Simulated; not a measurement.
# Changed inputs in constrained RPA: KMnF3 (cubic perovskite) (Pm-3m)

Wanted: the sensitivity and cost of U and J for KMnF3 (cubic perovskite) (Pm-3m).

Calculated with an electronic-structure code; constrained RPA on LDA, plane waves, PAW.

The structure was built from a prototype and need not be the compound's stable phase.

## 1. Set-up

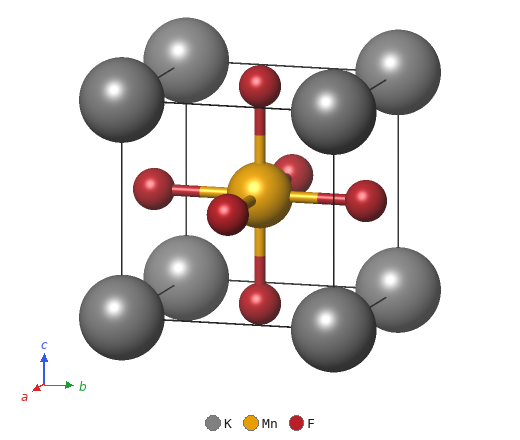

The starting structure, seen slightly off an axis (potassium grey, manganese orange, fluorine red). Some periodic images of atoms are drawn too.

The structure was relaxed with LDA. The structure type comes from a generator and need not be one that this composition takes. The structure was generated from a model, not taken from a measurement. The runs that relaxed it are not among those shown. The program's search for lower electronic states was switched off, so nothing shows that the state found is the lowest. The default PAW set here is soft_2. Its files were made with PBE.

## 2. Base: Mn d, bands v3 to c2, 4×4×4 mesh, medium accuracy

Constrained RPA screens the interaction with every transition except those inside the target bands, which a later many-body model would treat itself.

File input.yaml:

```yaml
crystal:
  lattice:
    - [0.0, -3.86870287, 0.0]
    - [0.0, 0.0, 3.86870287]
    - [-3.86870287, 0.0, 0.0]
  atoms:
    - { symbol: K, position: [0.0, 0.0, 0.0] }
    - { symbol: Mn, position: [0.5, 0.5, 0.5] }
    - { symbol: F, position: [0.5, 0.5, 0.0] }
    - { symbol: F, position: [0.5, 0.0, 0.5] }
    - { symbol: F, position: [0.0, 0.5, 0.5] }
kpoints:
  mp_grid: { grid: [8, 8, 8] }
hamiltonian:
  xc: lda
scf:
  occupations: { method: gaussian, width: 0.08 }
  n_extra_bands: 19
  max_iter: 150
  lower_state_search: "off"
output:
  crpa:
    kmesh: [4, 4, 4]
    target_bands: [v3, c2]
    projections: [{ species: Mn, l: d, shell: 3 }]
  local_orbitals:
    kmesh: [8, 8, 8]
    orbitals: [{ species: Mn, l: d, shell: 3 }]
    window: { bands: [v3, c2] }
    seedname: lo
```

Command:

```
$ dft run input.yaml --threads 4 --pin off --max-ram 9216MiB --backend cpu --events-out ev --progress --plain --runs-dir out
```

Numbers of over 12 decimals in the logs are rounded to 6 here.

Output:

```text
scf.n_extra_bands = 19 over 23 filled bands (N_el = 45.0): the run solves 42 bands
Engine: dft, aarch64-unknown-linux-gnu
Pseudopotentials: kind: paw
Pseudopotential: K, paw, valence charge 9, recommended cutoff 420 eV (normal), K.paw
Pseudopotential: Mn, paw, valence charge 15, recommended cutoff 420 eV (normal), Mn.paw
Pseudopotential: F, paw, valence charge 7, recommended cutoff 420 eV (normal), F.paw
Functional definition: SPW92
  exchange = slater_x
  correlation = pw_c
Crystal: 5 atoms, lattice volume = 57.902 Å³
Basis set: ecut = 420 eV, 1141 PW (Γ)
Bands: 42, of which v1, the nominal top of the filled ones, is band 23 counted from 1 (22 counted from 0)
Symmetry: 48 space group operations
Space group: Pm-3m (ITA 221), of the structure as read, at distance tolerance 3.9e-5 Å
k-points: 35 of 512
Non-local potential: K, projectors of the file, l = 0: 3, l = 1: 2, l = 2: 2
Non-local potential: Mn, projectors of the file, l = 0: 3, l = 1: 2, l = 2: 3, l = 3: 1
Non-local potential: F, projectors of the file, l = 0: 2, l = 1: 2, l = 2: 1
PAW form: soft (Blöchl's): semilocal exchange-correlation on the pseudo side does not see the compensation charge
PAW frozen core: K, regenerated for the run's functional, and the local potential with it (the file was generated under x = pbe(κ = 0.804, μ = 0.219515), c = pbe(β = 0.066725))
PAW frozen core: Mn, regenerated for the run's functional, and the local potential with it (the file was generated under x = pbe(κ = 0.804, μ = 0.219515), c = pbe(β = 0.066725))
PAW frozen core: F, regenerated for the run's functional, and the local potential with it (the file was generated under x = pbe(κ = 0.804, μ = 0.219515), c = pbe(β = 0.066725))
PAW one-centre angular grid: K, 110 points (default); XC on 64 Gauss nodes
PAW one-centre angular grid: Mn, 590 points (default); XC on 64 Gauss nodes
PAW one-centre angular grid: F, 110 points (default); XC on 64 Gauss nodes
Initial density: superposition of atomic densities (neutral atoms: chi_scale 0, normalization atom), corrected by the library's trained network
Initial wavefunctions: pseudopotential atomic-orbital guess
Functional: x = slater, c = lda
SCF iter   1: F=—  HF=-7720.915929 eV  |F-HF|=—  |Δ(HF+E_count)|=         —  Δρ=2.25e-2  dr2=1.82e-1  ethr=1.77e-3  ⟨swp⟩=5.2  Hψ=6272  notcnv=0  defer=288
preconditioner: auto → LDOS  [metal: Δε(μ)=0.075 eV  Ē_g=21.123 eV  σ=0.080 eV  W_gap=0.41  n_scr=18 (ndim 8)  ℏωp=28.9 eV  f_vac=0.044  D(μ)=5.65/eV (n_scr^D=80)  β→1.0]
SCF iter   2: F=—  HF=-7720.895077 eV  |F-HF|=—  |Δ(HF+E_count)|=   2.09e-2  Δρ=1.93e-2  dr2=1.05e-1  ethr=4.05e-4  ⟨swp⟩=2.5  Hψ=2733  notcnv=0  defer=393
[...]
NSCF: frozen V_eff on 38 k-points
NSCF: frozen V_eff on 10 k-points
[...]
cRPA screening: q 1/64
cRPA screening: q 2/64
cRPA screening: q 8/64 (q-point 3)
cRPA screening: q 11/64 (q-point 6)
cRPA screening: q 23/64 (q-point 7)
cRPA screening: q 35/64 (q-point 11)
cRPA screening: q 38/64 (q-point 22)
cRPA screening: q 46/64 (q-point 23)
cRPA screening: q 58/64 (q-point 27)
cRPA screening: q 64/64 (q-point 43)
SCF converged after 8 iterations
Free energy (F): -7720.856774 eV
Harris-Foulkes:  -7720.856775 eV  (|F-HF|=8.40e-9)
Internal energy: -7720.838569 eV  (E = F + TS)
E sigma→0 (E₀):  -7720.847672 eV
Entropy (-TS):   -0.018206 eV (-3.641 meV/atom)
Fermi energy:    10.396928 eV
--- Per-component energies (eV) ---
  E_band       = -417.650666
  E_kinetic    = 1180.295575
  E_local      = -4514.866605  (includes V_loc(G=0)·N_el)
  E_nonlocal   = 495.138738
  E_hartree    = 1784.530241
  E_xc         = -480.237851
  E_vxc        = -612.217496  (∫ρ·V_xc dr)
  E_paw        = -2550.746825  (= ΣΔE_a)
  E_vpaw       = -535.067687  (= ΣTr[D̂ρ^β])
  E_aug_tail   = 0.005986  (compensation charges beyond the density's cutoff)
  E_ewald      = -3635.939036
  E_core_change = 0.981208  (= ΣΔE_core)
  E_smearing   = -0.018206  (= −TS)
  E_closure    = 0.000000  (closes the sum)
  Σ components = -7720.856774   (vs F -7720.856774, Δ=0.00e0)
--- Band table (eV; the first three rows and the last of 35) ---
  k-point 0: bands = [... 19 lower, 4.0108, 9.3185, 9.3185, 9.3185, 10.3248, 10.3248, 12.4916, 14.7240, ... 15 higher]
  k-point 1: bands = [... 19 lower, 3.9621, 9.3284, 9.4486, 9.4486, 10.3268, 10.5540, 12.7904, 14.8798, ... 15 higher]
  k-point 2: bands = [... 19 lower, 3.8655, 9.3525, 9.7546, 9.7546, 10.3311, 11.0116, 13.5961, 15.2685, ... 15 higher]
  k-point 34: bands = [... 19 lower, 4.4018, 10.6896, 10.6896, 10.6896, 12.7836, 12.7836, 15.4183, 15.4183, ... 15 higher]
--- cRPA (band scheme, projected local orbitals): target bands 21..25 (1-based), 5 Wannier function(s), 4×4×4 mesh, 50 bands' worth read of 55 solved, ecut_chi 136.0 eV, v(q+G=0) probe_charge, pair densities all_electron ---
  bands read: the sum over 50 bands ends inside a degenerate multiplet in 7 slots, whose members it reads at an even weight; the widest, k=42: bands 49 to 51 (counted from 1) at 2/3 each
  χ-basis size per q: N_G = 203..228
  window electrons = 5.0000, filled by tetrahedron_uncorrected; constrained ε̄⁻¹(q = 0, 0) head = 0.381631; min gauge Gram eig = 0.7343
  Kanamori averages over each shell's own Wannier functions (sites counted from 0, functions from 1):
    Site 1, 3D, 5 of 5 d orbitals (Wannier functions 1, 2, 3, 4, 5; wannier90's mr 1, 2, 3, 4, 5):
      screened: U = 7.0058 eV, U' = 5.8804 eV, J = 0.5703 eV
      screened d-shell averages: U_bar = F0 = 6.1055 eV, J_bar = 0.7954 eV
      screened, to within: U = 1.7e-2 eV, U' = 1.7e-2 eV, J = 1.1e-3 eV
      screened d-shell averages, to within: U_bar = 1.6e-2 eV, J_bar = 1.5e-3 eV
      bare: V = 20.5145 eV, V' = 19.0878 eV, J = 0.6937 eV
      bare d-shell averages: V_bar = F0 = 19.3731 eV, J_bar = 0.9790 eV
  Hermiticity witness max|P − P†| over intra, direct and exchange elements: 1.07e-14 eV (screened), 3.76e-19 eV (bare)
  Reality witness max|Im| over intra, direct and exchange elements: 1.58e-18 eV (screened), 1.68e-18 eV (bare)
```

Elapsed: 51 s, on 4 threads of Arm Neoverse V2, shared host; peak memory 0.55 GiB; 3.2 min of CPU time.

Reading the cycles: dr2 is the Hartree energy of the density residual (eV), the measure of convergence; HF is the Harris–Foulkes estimate of the energy, which meets the free energy F at convergence.

This step gave:

```yaml
u: 7.006 eV
u_prime_inter_orbital: 5.880 eV
j: 0.5703 eV
bare_v: 20.51 eV
bare_j: 0.6937 eV
stated_bound_on_u: 0.01683 eV
u_over_bare_v: 0.3415
electrons_in_the_window: 5.000
head_of_the_constrained_inverse_dielectric_matrix: 0.3816
least_eigenvalue_of_the_projection_s_overlap: 0.7343
target_functions: 5
bands_in_the_sums: 50
r_m_s_miss_of_the_model_bands: 3.48e-5 eV
width_of_the_target_bands: 3.465 eV
weight_of_the_projected_orbitals_in_the_window: 0.8820
```

On the Mn d shell, screening brings the on-site interaction from 20.5 eV down to U = 7.01 eV.

## 3. Changed: 6×6×6 mesh

input.yaml: that of step 2 with these lines changed.

```diff
@@ -22,9 +22,4 @@
   crpa:
-    kmesh: [4, 4, 4]
+    kmesh: [6, 6, 6]
     target_bands: [v3, c2]
     projections: [{ species: Mn, l: d, shell: 3 }]
-  local_orbitals:
-    kmesh: [8, 8, 8]
-    orbitals: [{ species: Mn, l: d, shell: 3 }]
-    window: { bands: [v3, c2] }
-    seedname: lo
```

Output:

```text
[...]
Crystal: 5 atoms, lattice volume = 57.902 Å³
Basis set: ecut = 420 eV, 1141 PW (Γ)
Bands: 42, of which v1, the nominal top of the filled ones, is band 23 counted from 1 (22 counted from 0)
Symmetry: 48 space group operations
[...]
k-points: 35 of 512
[...]
SCF iter   1: F=—  HF=-7720.915929 eV  |F-HF|=—  |Δ(HF+E_count)|=         —  Δρ=2.25e-2  dr2=1.82e-1  ethr=1.77e-3  ⟨swp⟩=5.2  Hψ=6272  notcnv=0  defer=288
[...]
SCF iter   8: F=-7720.856774 eV  HF=-7720.856775 eV  |F-HF|=8.40e-9  |Δ(HF+E_count)|=   4.41e-8  Δρ=6.96e-6  dr2=1.52e-8  ethr=2.22e-10  ⟨swp⟩=9.7  Hψ=7050  notcnv=0
SCF 1 converged in 8 iterations: F = -7720.856774 eV  dr2 = 1.52e-8
[...]
NSCF: frozen V_eff on 20 k-points
[...]
cRPA screening: q 1/216
cRPA screening: q 2/216
cRPA screening: q 8/216 (q-point 3)
cRPA screening: q 14/216 (q-point 4)
cRPA screening: q 17/216 (q-point 8)
[...]
E sigma→0 (E₀):  -7720.847672 eV
Entropy (-TS):   -0.018206 eV (-3.641 meV/atom)
Fermi energy:    10.396928 eV
[...]
--- Band table (eV; the first three rows and the last of 35) ---
  k-point 0: bands = [... 19 lower, 4.0108, 9.3185, 9.3185, 9.3185, 10.3248, 10.3248, 12.4916, 14.7240, ... 15 higher]
  k-point 1: bands = [... 19 lower, 3.9621, 9.3284, 9.4486, 9.4486, 10.3268, 10.5540, 12.7904, 14.8798, ... 15 higher]
  k-point 2: bands = [... 19 lower, 3.8655, 9.3525, 9.7546, 9.7546, 10.3311, 11.0116, 13.5961, 15.2685, ... 15 higher]
  k-point 34: bands = [... 19 lower, 4.4018, 10.6896, 10.6896, 10.6896, 12.7836, 12.7836, 15.4183, 15.4183, ... 15 higher]
[...]
χ-basis size per q: N_G = 196..228
[...]
screened: U = 7.0047 eV, U' = 5.8792 eV, J = 0.5702 eV
      screened d-shell averages: U_bar = F0 = 6.1043 eV, J_bar = 0.7953 eV
      screened, to within: U = 1.7e-2 eV, U' = 1.7e-2 eV, J = 9.5e-4 eV
      screened d-shell averages, to within: U_bar = 1.5e-2 eV, J_bar = 1.4e-3 eV
      bare: V = 20.4998 eV, V' = 19.0734 eV, J = 0.6935 eV
      bare d-shell averages: V_bar = F0 = 19.3587 eV, J_bar = 0.9788 eV
[...]
[key lines of the parts left out:]
SCF converged after 8 iterations
Free energy (F): -7720.856774 eV
```

Wall time 5.2 min (4 threads); peak memory 0.76 GiB.

Numbers from this step:

- U: 7.005 eV
- U prime (inter-orbital): 5.879 eV
- J: 0.5702 eV
- bare V: 20.50 eV
- bare J: 0.6935 eV
- stated bound on U: 0.01620 eV
- U over bare V: 0.3417
- electrons in the window: 5.000
- head of the constrained inverse dielectric matrix: 0.3831
- least eigenvalue of the projection's overlap: 0.7343
- target functions: 5
- bands in the sums: 50
- width of the target bands: 3.465 eV
- weight of the projected orbitals in the window: 0.8820

On the Mn d shell, screening brings the on-site interaction from 20.5 eV down to U = 7.00 eV.

## 4. Changed: 2×2×2 mesh

input.yaml: that of step 3 with these lines changed.

```diff
@@ -22,3 +22,3 @@
   crpa:
-    kmesh: [6, 6, 6]
+    kmesh: [2, 2, 2]
     target_bands: [v3, c2]
```

Output:

```text
[...]
Crystal: 5 atoms, lattice volume = 57.902 Å³
Basis set: ecut = 420 eV, 1141 PW (Γ)
Bands: 42, of which v1, the nominal top of the filled ones, is band 23 counted from 1 (22 counted from 0)
Symmetry: 48 space group operations
[...]
k-points: 35 of 512
[...]
χ-basis size per q: N_G = 203..228
[...]
screened: U = 7.3944 eV, U' = 6.2503 eV, J = 0.5766 eV
      screened d-shell averages: U_bar = F0 = 6.4791 eV, J_bar = 0.8054 eV
      screened, to within: U = 1.2e-2 eV, U' = 1.2e-2 eV, J = 8.9e-4 eV
      screened d-shell averages, to within: U_bar = 1.1e-2 eV, J_bar = 1.3e-3 eV
      bare: V = 20.7752 eV, V' = 19.3363 eV, J = 0.7006 eV
      bare d-shell averages: V_bar = F0 = 19.6241 eV, J_bar = 0.9884 eV
[...]
[key lines of the parts left out:]
SCF converged after 8 iterations
Free energy (F): -7720.856774 eV
Fermi energy:    10.396928 eV
```

Elapsed: 6.8 s, on 4 threads; peak memory 0.46 GiB; 23 s of CPU time.

Numbers from this step:

- U: 7.394 eV
- U prime (inter-orbital): 6.250 eV
- J: 0.5766 eV
- bare V: 20.78 eV
- bare J: 0.7006 eV
- stated bound on U: 0.01187 eV
- U over bare V: 0.3559
- electrons in the window: 5.000
- head of the constrained inverse dielectric matrix: 0.3626
- least eigenvalue of the projection's overlap: 0.7343
- target functions: 5
- bands in the sums: 50
- width of the target bands: 3.465 eV
- weight of the projected orbitals in the window: 0.8820

On the Mn d shell, screening brings the on-site interaction from 20.8 eV down to U = 7.39 eV.

## 5. Changed: sums over states

input.yaml: that of step 4 with these lines changed.

```diff
@@ -22,4 +22,7 @@
   crpa:
-    kmesh: [2, 2, 2]
+    kmesh: [4, 4, 4]
     target_bands: [v3, c2]
     projections: [{ species: Mn, l: d, shell: 3 }]
+    accuracy: sum_over_states
+    n_empty_bands: 92
+    ecut_chi: 136
```

Output:

```text
[...]
Crystal: 5 atoms, lattice volume = 57.902 Å³
Basis set: ecut = 420 eV, 1141 PW (Γ)
Bands: 42, of which v1, the nominal top of the filled ones, is band 23 counted from 1 (22 counted from 0)
Symmetry: 48 space group operations
[...]
k-points: 35 of 512
[...]
χ-basis size per q: N_G = 203..228
[...]
U and J over all bands: no bound (output.crpa.accuracy: sum_over_states); those below are of the sums over the bands read on the sphere of ecut_chi, with what the atoms add
[...]
screened: U = 7.0837 eV, U' = 5.8634 eV, J = 0.5997 eV
      screened d-shell averages: U_bar = F0 = 6.1075 eV, J_bar = 0.8437 eV
      bare: V = 20.5145 eV, V' = 19.0878 eV, J = 0.6937 eV
      bare d-shell averages: V_bar = F0 = 19.3731 eV, J_bar = 0.9790 eV
[...]
[key lines of the parts left out:]
SCF converged after 8 iterations
Free energy (F): -7720.856774 eV
Fermi energy:    10.396928 eV
```

It took 7.5 s on 4 threads; peak memory 0.58 GiB.

This variant gives U = 7.08 eV against 7.01 eV. It is a finite sum over empty states with no bound on its error and stays out of the table below.

## 6. Changed: smooth pair densities

input.yaml: that of step 5 with these lines changed.

```diff
@@ -25,4 +25,2 @@
     projections: [{ species: Mn, l: d, shell: 3 }]
-    accuracy: sum_over_states
-    n_empty_bands: 92
-    ecut_chi: 136
+    pair_densities: pseudo
```

Output:

```text
[...]
Crystal: 5 atoms, lattice volume = 57.902 Å³
Basis set: ecut = 420 eV, 1141 PW (Γ)
Bands: 42, of which v1, the nominal top of the filled ones, is band 23 counted from 1 (22 counted from 0)
Symmetry: 48 space group operations
[...]
k-points: 35 of 512
[...]
screened, to within: U = 2.2e-3 eV, U' = 2.2e-3 eV, J = 1.9e-4 eV
      screened d-shell averages, to within: U_bar = 1.9e-3 eV, J_bar = 2.5e-4 eV
      screened, sum over states alone: U = 7.6106 eV, U' = 6.2511 eV, J = 0.6688 eV
      screened d-shell averages, sum over states alone: U_bar = F0 = 6.5230 eV, J_bar = 0.9407 eV
      bare: V = 20.5145 eV, V' = 19.0878 eV, J = 0.6937 eV
      bare d-shell averages: V_bar = F0 = 19.3731 eV, J_bar = 0.9790 eV
[...]
[key lines of the parts left out:]
SCF converged after 8 iterations
Free energy (F): -7720.856774 eV
Fermi energy:    10.396928 eV
```

It took 70 s on 4 threads; peak memory 0.49 GiB; 4.5 min of CPU time.

This step gave:

```yaml
u: 7.054 eV
u_prime_inter_orbital: 5.880 eV
j: 0.5969 eV
bare_v: 20.51 eV
bare_j: 0.6937 eV
stated_bound_on_u: 0.002134 eV
u_over_bare_v: 0.3439
electrons_in_the_window: 5.000
head_of_the_constrained_inverse_dielectric_matrix: 0.3819
least_eigenvalue_of_the_projection_s_overlap: 0.7343
target_functions: 5
bands_in_the_sums: 50
width_of_the_target_bands: 3.465 eV
weight_of_the_projected_orbitals_in_the_window: 0.8820
```

On the Mn d shell, screening brings the on-site interaction from 20.5 eV down to U = 7.05 eV.

(Continued in part 2 of 2.)

[Paths, hosts, dates, memory and timing lines, banners, echoed tables and standing remarks are left out of the program output.]

[Logs are printed without paths, hosts, clocks, repeated set-up lines and the standing remarks that a program may print on its own settings, such as how far it seeks lower states.]

[Runs of the session that timed out or met a known fault of the program may be left out.]

[Hosts, paths, dates, database ids (printed as entryN), source tags and the programs' standing remarks are cut or masked in the printed files.]
